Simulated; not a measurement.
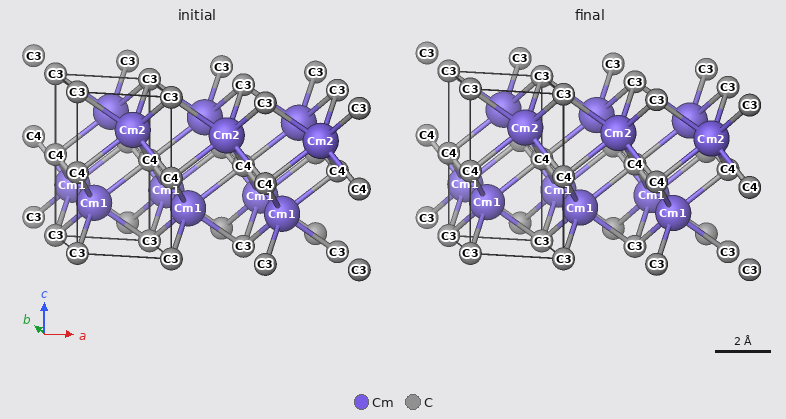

The structure of solid CmC (built on the antiNiAs type) (coarse preliminary run) before (left) and after (right) a relaxation, at one scale.

Style: ball-and-stick. Shown: the cell of the calculation, repeated 3 × 2 × 1 with one cell outlined, slightly off an axis.

Case: volume 16.660 Å^3/atom.

All numbers below come from DFT PBEsol, scalar-relativistic, plane waves, PAW.

Input file:
```yaml
crystal:
  lattice:
    - [3.583010751, 0.0, 0.0]
    - [-1.7915053755, 3.1029783324, 0.0]
    - [0.0, 0.0, 5.9938361612]
  atoms:
    - { symbol: Cm, position: [0.3333333333, 0.6666666667, 0.25], spin: 6.88 }
    - { symbol: Cm, position: [0.6666666667, 0.3333333333, 0.75], spin: 6.88 }
    - { symbol: C, position: [0.0, 0.0, 0.0] }
    - { symbol: C, position: [0.0, 0.0, 0.5] }
basis:
  ecutwfc: 420
  ecutrho_ratio: 4
kpoints:
  mp_grid: { grid: [6, 6, 4] }
hamiltonian:
  xc: pbesol
scf:
  occupations: { method: gaussian, width: 0.05 }
output:
  forces: true
  stress: true
  eigenvalues: true
  populations: true
magnetization:
  spin_polarized: true
relax:
  f_tol: 0.04
  max_steps: 40
  cell: { stress_tol: 0.4, fix: [volume] }
```

What changed between the two?

After 1 accepted move (2 points after the start) the energy has fallen by 3.1 meV per atom. All forces vanish by symmetry, so only the cell relaxes. The pressure goes from −8.59 to −9.01 GPa. At 1 point the geometry stayed and the basis and grid were re-selected for the new cell (energy shift of 0.1 meV per atom at most each time). The atoms keep their places relative to the cell (all moves are under 0.005 Å). The drawn cell changes at constant volume: a = b 3.583 → 3.550 Å (−0.9 %), c 5.994 → 6.105 Å (+1.9 %). The space group stays P6_3/mmc (No. 194). The run may lie on a higher electronic state than the lowest, so the end point isn't shown to be the ground-state structure.

Cost: the PBEsol fixed-volume relaxation behind this (4 atoms in its input) took 8.3 s of wall time on 4 threads (processor not recorded). The program was a development build.
